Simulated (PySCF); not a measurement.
**Geometry relaxation of C4H6F2**

C4H6F2, computed with PBE0-D3(BJ)/def2-SVP geometry optimisation, gas phase (PySCF 2.14.0).

It belongs to a series of runs on one base structure; here: constitutional isomer.

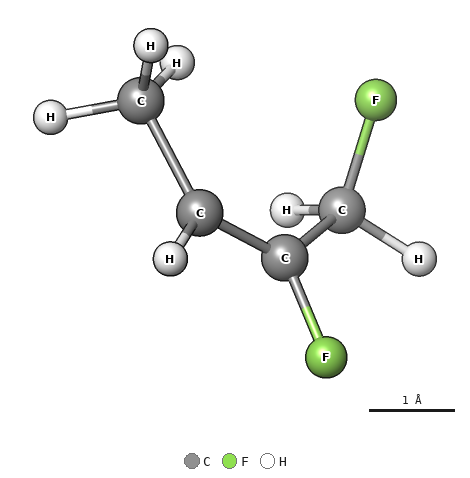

*The starting structure (ball-and-stick view, seen at a tilt).*

Bond lengths as drawn: C–C 1.34 to 1.52 Å, C–F 1.34 to 1.37 Å and C–H 1.07 to 1.09 Å.

Input file:
```
{"job": {"xc": "PBE0", "basis": "def2-SVP", "d3": "d3bj", "grid": 1, "shake": 0.01, "kind": "geom"}, "charge": 0, "multiplicity": 1}
C      1.576270    -0.399310    -0.249500
C      0.634680     0.794510    -0.231190
C     -0.681070     0.748240    -0.004330
F     -1.347450     1.906300    -0.022640
C     -1.525980    -0.449220     0.288340
F     -0.998590    -1.205110     1.307220
H      2.073090    -0.424680    -1.216380
H      2.333920    -0.253350     0.510370
H      1.025410    -1.299510    -0.060260
H      1.083400     1.764660    -0.401110
H     -1.627940    -1.102560    -0.565560
H     -2.506050    -0.108230     0.636020
```

The first line tells a small driver script what to run in PySCF; the rest is the geometry in Å.

Launch command:
```bash
OMP_NUM_THREADS=1 python <driver script> task.json out
```

The program's output:
```
step   0  E = -355.04475179  max force = 0.031800
step   1  E = -355.04796074  max force = 0.005041
step   2  E = -355.04794061  max force = 0.004929
step   3  E = -355.04809902  max force = 0.001268
step   4  E = -355.04811728  max force = 0.000396
step   5  E = -355.04812654  max force = 0.000644
step   6  E = -355.04814931  max force = 0.001000
step   7  E = -355.04821335  max force = 0.001722
step   8  E = -355.04831873  max force = 0.002040
step   9  E = -355.04840011  max force = 0.002071
step  10  E = -355.04847213  max force = 0.001011
step  11  E = -355.04874111  max force = 0.001636
step  12  E = -355.04843866  max force = 0.005274
step  13  E = -355.04890470  max force = 0.002356
step  14  E = -355.04897336  max force = 0.001512
step  15  E = -355.04907803  max force = 0.000575
step  16  E = -355.04911790  max force = 0.000714
step  17  E = -355.04912042  max force = 0.000385
optimisation converged
```

Trajectory as extended XYZ (Å, eV, eV/Å), 18 frames, from step=0 to step=17:
```
12
Properties=species:S:1:pos:R:3:forces:R:3 step=0 energy=-9661.25979
C     1.5763   -0.3993   -0.2495   -1.0184   1.6352  -0.2275
C     0.6347    0.7945   -0.2312    0.2664  -1.2183   0.1347
C    -0.6811    0.7482   -0.0043    0.8532   0.2360  -0.1946
F    -1.3475    1.9063   -0.0226   -0.5655   0.1103   0.0389
C    -1.5260   -0.4492    0.2883    0.0851   0.3463   0.9642
F    -0.9986   -1.2051    1.3072    0.2983  -0.1353   0.1007
H     2.0731   -0.4247   -1.2164    0.2697  -0.2439  -0.3949
H     2.3339   -0.2534    0.5104    0.4649  -0.1047   0.4539
H     1.0254   -1.2995   -0.0603   -0.1996  -0.9038   0.1445
H     1.0834    1.7647   -0.4011    0.0305   0.4722  -0.0399
H    -1.6279   -1.1026   -0.5656   -0.1700  -0.3579  -0.7279
H    -2.5061   -0.1082    0.6360   -0.3144   0.1640  -0.2522
12
Properties=species:S:1:pos:R:3:forces:R:3 step=1 energy=-9661.34712
C     1.5189   -0.6057   -0.3854   -0.0183  -0.0563   0.0625
C     0.6401    0.5976   -0.3643   -0.0103   0.2213   0.0224
C    -0.6537    0.6052   -0.0507   -0.1933  -0.1608   0.0520
F    -1.3686    1.7422   -0.0862    0.1404  -0.0027  -0.0182
C    -1.4944   -0.5734    0.3510    0.0373  -0.0948  -0.2592
F    -0.9085   -1.3040    1.3544   -0.0331   0.0334  -0.0035
H     2.0204   -0.7021   -1.3625   -0.0084  -0.0292   0.0218
H     2.3146   -0.5086    0.3741   -0.0239  -0.0505  -0.0490
H     0.9674   -1.5344   -0.1690    0.0969   0.1117  -0.0283
H     1.0836    1.5723   -0.6014   -0.0005  -0.0574  -0.0222
H    -1.6532   -1.2500   -0.5147    0.0074   0.0902   0.1627
H    -2.4764   -0.2020    0.6829    0.0059  -0.0049   0.0591
12
Properties=species:S:1:pos:R:3:forces:R:3 step=2 energy=-9661.34657
C     1.5313   -0.5984   -0.3850   -0.0014   0.0349  -0.0037
C     0.6381    0.5963   -0.3636    0.0934  -0.2209   0.0438
C    -0.6562    0.5877   -0.0498    0.1348   0.1622  -0.0792
F    -1.3293    1.7482   -0.0909   -0.2534  -0.0332   0.0534
C    -1.5116   -0.5797    0.3494    0.0090   0.0612  -0.0426
F    -0.9355   -1.3153    1.3538    0.0341  -0.0061   0.0036
H     2.0269   -0.6970   -1.3643    0.0022  -0.0184  -0.0054
H     2.3324   -0.4978    0.3660    0.0059  -0.0024  -0.0056
H     0.9947   -1.5297   -0.1634   -0.0084  -0.0047   0.0032
H     1.0710    1.5721   -0.6090   -0.0208  -0.0136   0.0140
H    -1.6867   -1.2546   -0.5077    0.0083   0.0197   0.0178
H    -2.4848   -0.1947    0.6926   -0.0037   0.0213   0.0005
12
Properties=species:S:1:pos:R:3:forces:R:3 step=3 energy=-9661.35088
C     1.5265   -0.6010   -0.3832   -0.0077   0.0268  -0.0101
C     0.6388    0.5979   -0.3638    0.0173  -0.0645   0.0370
C    -0.6563    0.5953   -0.0513    0.0483   0.0534  -0.0405
F    -1.3493    1.7450   -0.0857   -0.0652  -0.0202   0.0019
C    -1.5040   -0.5766    0.3467   -0.0109   0.0257  -0.0152
F    -0.9217   -1.3099    1.3494    0.0224  -0.0192   0.0145
H     2.0225   -0.7036   -1.3619   -0.0011  -0.0111  -0.0060
H     2.3275   -0.5038    0.3681    0.0039   0.0022  -0.0017
H     0.9852   -1.5292   -0.1611   -0.0055  -0.0074   0.0041
H     1.0760    1.5714   -0.6099   -0.0030  -0.0005   0.0079
H    -1.6761   -1.2510   -0.5107    0.0011   0.0037   0.0045
H    -2.4789   -0.1973    0.6916    0.0005   0.0113   0.0036
12
Properties=species:S:1:pos:R:3:forces:R:3 step=4 energy=-9661.35138
C     1.5232   -0.6016   -0.3833    0.0065   0.0050   0.0037
C     0.6396    0.5996   -0.3622    0.0026  -0.0021   0.0176
C    -0.6561    0.5982   -0.0533   -0.0058   0.0034  -0.0204
F    -1.3585    1.7419   -0.0922   -0.0015  -0.0039  -0.0029
C    -1.4998   -0.5755    0.3474   -0.0044   0.0035  -0.0043
F    -0.9132   -1.3072    1.3497    0.0031  -0.0021   0.0008
H     2.0179   -0.7064   -1.3625   -0.0046  -0.0029  -0.0024
H     2.3253   -0.5075    0.3674    0.0046  -0.0012  -0.0036
H     0.9789   -1.5282   -0.1610    0.0021   0.0000   0.0038
H     1.0791    1.5724   -0.6066   -0.0006  -0.0008  -0.0019
H    -1.6715   -1.2513   -0.5088   -0.0059   0.0005   0.0010
H    -2.4749   -0.1972    0.6935    0.0042   0.0006   0.0087
12
Properties=species:S:1:pos:R:3:forces:R:3 step=5 energy=-9661.35163
C     1.5265   -0.6015   -0.3821   -0.0113  -0.0096   0.0041
C     0.6390    0.5968   -0.3619    0.0062   0.0331   0.0028
C    -0.6573    0.5976   -0.0552   -0.0024  -0.0311  -0.0027
F    -1.3603    1.7408   -0.0954    0.0155   0.0016  -0.0162
C    -1.5024   -0.5742    0.3477   -0.0012  -0.0026   0.0156
F    -0.9125   -1.3093    1.3460    0.0011  -0.0005  -0.0056
H     2.0168   -0.7086   -1.3634   -0.0047   0.0006  -0.0021
H     2.3320   -0.5032    0.3643    0.0012   0.0067  -0.0027
H     0.9861   -1.5291   -0.1545   -0.0022  -0.0024   0.0049
H     1.0773    1.5694   -0.6093    0.0032   0.0072   0.0017
H    -1.6810   -1.2485   -0.5081   -0.0079  -0.0013  -0.0059
H    -2.4740   -0.1931    0.7002    0.0026  -0.0016   0.0061
12
Properties=species:S:1:pos:R:3:forces:R:3 step=6 energy=-9661.35225
C     1.5267   -0.6009   -0.3762    0.0033  -0.0301  -0.0141
C     0.6395    0.5975   -0.3637   -0.0167   0.0370  -0.0135
C    -0.6579    0.5973   -0.0619    0.0030  -0.0359   0.0295
F    -1.3656    1.7372   -0.1072    0.0246   0.0124  -0.0394
C    -1.5019   -0.5730    0.3475    0.0125  -0.0136   0.0514
F    -0.8971   -1.3185    1.3297   -0.0153   0.0012  -0.0102
H     2.0035   -0.7230   -1.3625    0.0030   0.0042  -0.0014
H     2.3424   -0.4936    0.3577   -0.0016   0.0166  -0.0018
H     0.9890   -1.5250   -0.1291   -0.0025   0.0056   0.0034
H     1.0764    1.5683   -0.6205    0.0042   0.0081   0.0137
H    -1.7013   -1.2409   -0.5081   -0.0141  -0.0017  -0.0190
H    -2.4637   -0.1883    0.7226   -0.0003  -0.0038   0.0015
12
Properties=species:S:1:pos:R:3:forces:R:3 step=7 energy=-9661.35399
C     1.5363   -0.5989   -0.3681    0.0069  -0.0607   0.0009
C     0.6399    0.5923   -0.3659   -0.0362   0.0619  -0.0516
C    -0.6600    0.5910   -0.0744    0.0177  -0.0757   0.0629
F    -1.3743    1.7252   -0.1485    0.0294   0.0217  -0.0450
C    -1.5086   -0.5697    0.3545    0.0458  -0.0368   0.0885
F    -0.8786   -1.3425    1.3002   -0.0346   0.0245  -0.0420
H     1.9820   -0.7475   -1.3657    0.0066   0.0126   0.0044
H     2.3744   -0.4639    0.3351   -0.0050   0.0228  -0.0033
H     1.0138   -1.5192   -0.0780   -0.0031   0.0174  -0.0025
H     1.0697    1.5620   -0.6389    0.0006   0.0082   0.0155
H    -1.7606   -1.2217   -0.4997   -0.0208   0.0080  -0.0240
H    -2.4439   -0.1699    0.7777   -0.0075  -0.0040  -0.0038
12
Properties=species:S:1:pos:R:3:forces:R:3 step=8 energy=-9661.35686
C     1.5561   -0.5933   -0.3558    0.0169  -0.0727   0.0300
C     0.6389    0.5816   -0.3739   -0.0414   0.0598  -0.0822
C    -0.6631    0.5755   -0.0924    0.0342  -0.1049   0.0746
F    -1.3854    1.7001   -0.2173    0.0054   0.0185  -0.0280
C    -1.5218   -0.5662    0.3698    0.0925  -0.0600   0.1033
F    -0.8580   -1.3923    1.2446   -0.0610   0.0726  -0.0739
H     1.9512   -0.7884   -1.3671    0.0104   0.0152   0.0113
H     2.4276   -0.4050    0.2923   -0.0085   0.0208  -0.0040
H     1.0646   -1.5038    0.0083   -0.0024   0.0230  -0.0182
H     1.0525    1.5506   -0.6749   -0.0073   0.0027   0.0094
H    -1.8683   -1.1815   -0.4793   -0.0222   0.0294  -0.0197
H    -2.4041   -0.1401    0.8740   -0.0167  -0.0044  -0.0027
12
Properties=species:S:1:pos:R:3:forces:R:3 step=9 energy=-9661.35907
C     1.5895   -0.5837   -0.3437    0.0087  -0.0208   0.0624
C     0.6356    0.5616   -0.3922   -0.0127   0.0118  -0.0699
C    -0.6663    0.5454   -0.1128    0.0399  -0.0882   0.0147
F    -1.3967    1.6553   -0.3093   -0.0570   0.0304   0.0297
C    -1.5427   -0.5616    0.3978    0.1065  -0.0528   0.0674
F    -0.8561   -1.4648    1.1682   -0.0395   0.0786  -0.0719
H     1.9254   -0.8416   -1.3627    0.0106   0.0057   0.0164
H     2.4935   -0.3173    0.2273   -0.0115  -0.0023   0.0034
H     1.1478   -1.4762    0.1144   -0.0063   0.0043  -0.0269
H     1.0206    1.5306   -0.7307   -0.0179  -0.0169  -0.0202
H    -2.0219   -1.1103   -0.4340    0.0010   0.0472  -0.0029
H    -2.3385   -0.1002    1.0059   -0.0217   0.0030  -0.0021
12
Properties=species:S:1:pos:R:3:forces:R:3 step=10 energy=-9661.36103
C     1.5898   -0.5838   -0.3431    0.0016   0.0000   0.0350
C     0.6334    0.5595   -0.4023   -0.0002  -0.0142  -0.0409
C    -0.6663    0.5431   -0.1139    0.0412  -0.0225   0.0250
F    -1.3977    1.6540   -0.3055   -0.0520   0.0065   0.0149
C    -1.5408   -0.5613    0.4025    0.0508  -0.0289   0.0219
F    -0.8515   -1.4726    1.1577   -0.0289   0.0462  -0.0461
H     1.9324   -0.8469   -1.3584    0.0112   0.0057   0.0112
H     2.4896   -0.3101    0.2308   -0.0059  -0.0084   0.0090
H     1.1475   -1.4746    0.1174    0.0001   0.0049  -0.0240
H     1.0153    1.5274   -0.7466   -0.0118  -0.0146  -0.0215
H    -2.0321   -1.0976   -0.4305    0.0002   0.0236   0.0106
H    -2.3295   -0.0999    1.0203   -0.0064   0.0016   0.0050
12
Properties=species:S:1:pos:R:3:forces:R:3 step=11 energy=-9661.36835
C     1.6133   -0.5739   -0.3342   -0.0225   0.0549  -0.0466
C     0.6223    0.5366   -0.4538    0.0177  -0.0363   0.0499
C    -0.6693    0.5157   -0.1339   -0.0137   0.0720  -0.0165
F    -1.4222    1.6097   -0.3566    0.0071  -0.0244  -0.0044
C    -1.5441   -0.5548    0.4407   -0.0820   0.0841  -0.0255
F    -0.8477   -1.5551    1.0494    0.0283  -0.0837   0.0127
H     1.9419   -0.9028   -1.3345    0.0135   0.0034  -0.0031
H     2.5164   -0.2287    0.1926    0.0035  -0.0169   0.0344
H     1.2046   -1.4396    0.1962    0.0071  -0.0226   0.0053
H     0.9727    1.4938   -0.8556    0.0057  -0.0080  -0.0339
H    -2.1793   -0.9872   -0.3550    0.0149  -0.0147   0.0068
H    -2.2184   -0.0767    1.1730    0.0204  -0.0078   0.0210
12
Properties=species:S:1:pos:R:3:forces:R:3 step=12 energy=-9661.36012
C     1.6578   -0.5536   -0.3266   -0.1322   0.0799  -0.1568
C     0.6027    0.4837   -0.5368    0.0570   0.0273   0.1209
C    -0.6740    0.4641   -0.1644   -0.2084   0.0832  -0.1808
F    -1.4608    1.5265   -0.4400    0.1349   0.0345  -0.0217
C    -1.5522   -0.5382    0.5093   -0.2206   0.2691   0.0797
F    -0.9409   -1.7020    0.8295    0.2604  -0.2712   0.0392
H     1.9609   -0.9976   -1.2896    0.0015  -0.0040  -0.0088
H     2.5617   -0.0913    0.0982    0.0014  -0.0326   0.0741
H     1.3198   -1.3620    0.3265   -0.0152  -0.0768   0.0895
H     0.8944    1.4095   -1.0444    0.0317  -0.0035  -0.0391
H    -2.4147   -0.7361   -0.1547    0.0582  -0.0419  -0.0270
H    -1.9644   -0.0659    1.4214    0.0313  -0.0640   0.0308
12
Properties=species:S:1:pos:R:3:forces:R:3 step=13 energy=-9661.37280
C     1.6218   -0.5653   -0.3266   -0.0085  -0.0070  -0.0618
C     0.6078    0.5157   -0.5079    0.0116   0.0225   0.0771
C    -0.6754    0.5023   -0.1566   -0.0816   0.0552  -0.0200
F    -1.4484    1.5811   -0.3948    0.0947  -0.0611  -0.0297
C    -1.5381   -0.5432    0.4759   -0.0946   0.1105   0.0048
F    -0.8501   -1.6346    0.9065    0.0462  -0.1211   0.0543
H     1.9673   -0.9434   -1.3034    0.0039   0.0198  -0.0124
H     2.5130   -0.1731    0.1880   -0.0005   0.0045   0.0209
H     1.2303   -1.4115    0.2465    0.0115  -0.0021   0.0012
H     0.9377    1.4513   -0.9724    0.0106   0.0088  -0.0244
H    -2.3044   -0.8610   -0.2540   -0.0219  -0.0106  -0.0154
H    -2.0713   -0.0811    1.3270    0.0285  -0.0194   0.0053
12
Properties=species:S:1:pos:R:3:forces:R:3 step=14 energy=-9661.37467
C     1.6258   -0.5637   -0.3318   -0.0142   0.0071  -0.0403
C     0.6054    0.5112   -0.5107    0.0193   0.0038   0.0677
C    -0.6776    0.4959   -0.1581   -0.0277   0.0606  -0.0218
F    -1.4468    1.5743   -0.4057    0.0331  -0.0416  -0.0069
C    -1.5407   -0.5429    0.4855   -0.0739   0.0778  -0.0171
F    -0.8561   -1.6415    0.9075    0.0285  -0.0679   0.0167
H     1.9764   -0.9326   -1.3103    0.0052   0.0127  -0.0078
H     2.5120   -0.1658    0.1874    0.0032  -0.0075   0.0175
H     1.2397   -1.4157    0.2365    0.0036  -0.0052   0.0013
H     0.9303    1.4472   -0.9786    0.0022  -0.0049  -0.0248
H    -2.3188   -0.8509   -0.2372   -0.0050  -0.0236   0.0082
H    -2.0596   -0.0784    1.3438    0.0258  -0.0112   0.0074
12
Properties=species:S:1:pos:R:3:forces:R:3 step=15 energy=-9661.37752
C     1.6302   -0.5579   -0.3412   -0.0083   0.0080  -0.0027
C     0.5964    0.5019   -0.5290    0.0179  -0.0058   0.0296
C    -0.6840    0.4852   -0.1668    0.0150   0.0222  -0.0149
F    -1.4568    1.5561   -0.4279   -0.0228   0.0138   0.0020
C    -1.5385   -0.5390    0.5112   -0.0095  -0.0068  -0.0095
F    -0.8647   -1.6711    0.8635   -0.0045   0.0112  -0.0223
H     2.0002   -0.9149   -1.3167    0.0038   0.0045  -0.0025
H     2.5022   -0.1479    0.1935    0.0052  -0.0099   0.0035
H     1.2521   -1.4185    0.2195   -0.0099  -0.0091  -0.0002
H     0.9085    1.4293   -1.0230   -0.0053  -0.0103  -0.0088
H    -2.3702   -0.8030   -0.1682    0.0091  -0.0184   0.0173
H    -1.9851   -0.0831    1.4133    0.0095   0.0005   0.0085
12
Properties=species:S:1:pos:R:3:forces:R:3 step=16 energy=-9661.37860
C     1.6298   -0.5550   -0.3474   -0.0041  -0.0003   0.0164
C     0.5893    0.4964   -0.5444    0.0085  -0.0012   0.0004
C    -0.6886    0.4813   -0.1732    0.0088  -0.0058  -0.0070
F    -1.4663    1.5471   -0.4392   -0.0163   0.0242   0.0021
C    -1.5329   -0.5349    0.5296    0.0160  -0.0362  -0.0025
F    -0.8721   -1.6934    0.8168   -0.0048   0.0367  -0.0135
H     2.0175   -0.9028   -1.3192   -0.0006   0.0000  -0.0014
H     2.4904   -0.1405    0.2028    0.0017  -0.0066  -0.0055
H     1.2523   -1.4220    0.2041   -0.0111  -0.0067  -0.0035
H     0.8935    1.4152   -1.0592   -0.0030  -0.0038   0.0030
H    -2.4060   -0.7615   -0.1093    0.0056  -0.0029   0.0077
H    -1.9168   -0.0927    1.4669   -0.0008   0.0026   0.0038
12
Properties=species:S:1:pos:R:3:forces:R:3 step=17 energy=-9661.37867
C     1.6256   -0.5587   -0.3478    0.0041  -0.0031   0.0122
C     0.5913    0.4998   -0.5400    0.0010  -0.0029  -0.0019
C    -0.6875    0.4865   -0.1717    0.0107  -0.0063   0.0005
F    -1.4632    1.5550   -0.4336   -0.0090   0.0058   0.0060
C    -1.5317   -0.5340    0.5256    0.0133  -0.0198  -0.0015
F    -0.8627   -1.6841    0.8259   -0.0109   0.0147  -0.0060
H     2.0171   -0.8977   -1.3211   -0.0005   0.0010  -0.0018
H     2.4855   -0.1553    0.2117    0.0003  -0.0029  -0.0044
H     1.2400   -1.4296    0.1920   -0.0017   0.0011  -0.0079
H     0.9005    1.4202   -1.0487   -0.0011  -0.0003   0.0026
H    -2.3955   -0.7741   -0.1207   -0.0028   0.0052   0.0015
H    -1.9293   -0.0910    1.4566   -0.0035   0.0075   0.0007
```

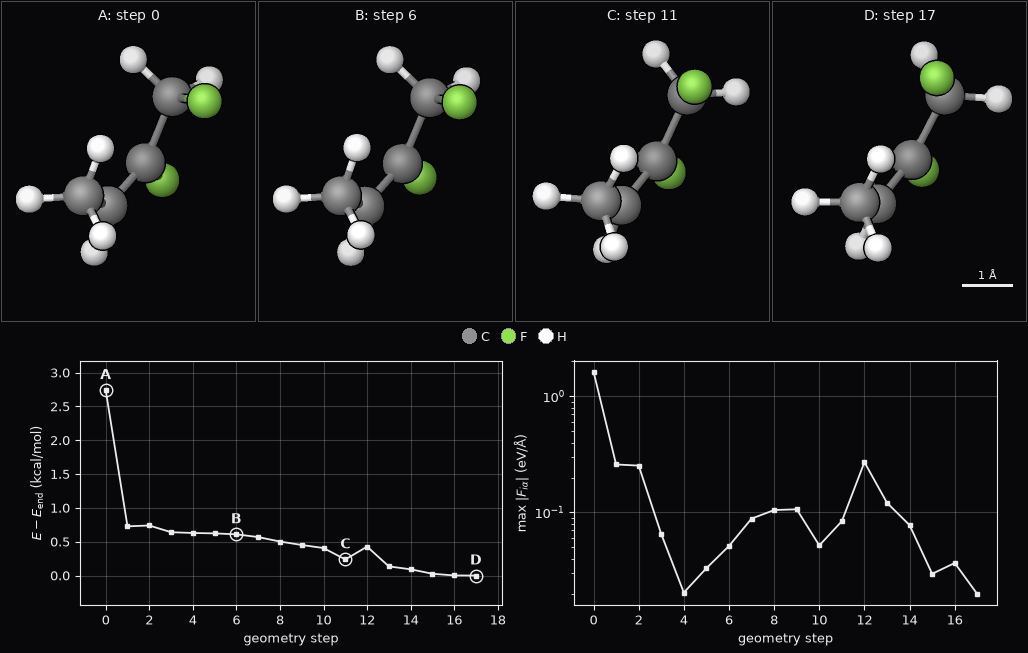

*Frames of the relaxation (ball-and-stick view, seen at a tilt) above the curves, on which the letters mark them (steps are counted from 0).*

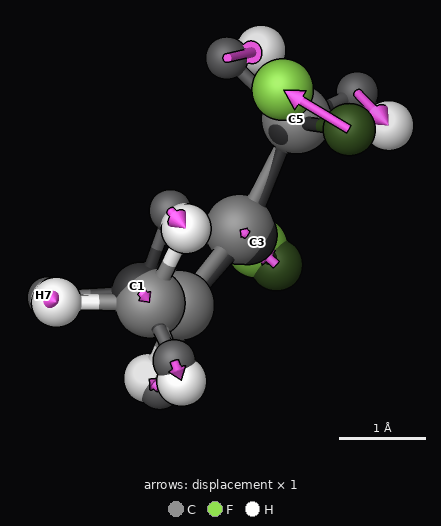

*Start (faint) and end (solid) with the displacements as pink arrows, at true length (ball-and-stick view, seen at a tilt). The two geometries are laid on each other by the best rigid fit.*

After 17 geometry steps the energy has fallen by 2.74 kcal/mol. The largest force component goes from 1.6 to 0.02 eV/Å. The largest moves after the best rigid fit, 0.91 Å, are those of F6 and H11. Largest moves by element: F 0.91 Å, H 0.90 Å, C 0.18 Å. Distances before and after: C1–C2 1.521 → 1.492 Å, C5–H11 1.080 → 1.105 Å, C1–H9 1.072 → 1.095 Å, C1–H8 1.083 → 1.102 Å. Among the angles that change: F4–C3–C5 114.5° → 107.9°, C2–C3–C5 128.2° → 132.7°, C3–C5–H11 112.5° → 108.5°. (Atoms are counted from 1 in the order of the input.)

Results in brief:

```tsv
quantity	value
outcome	converged
total energy	−355.049120 hartree
dipole moment	0.10 D
point group	C1
hardware	1 CPU thread, shared host
wall time	74 s
peak memory	0.47 GiB
```

Hardware used: one thread of Arm Neoverse V2. The machine was shared with other jobs.
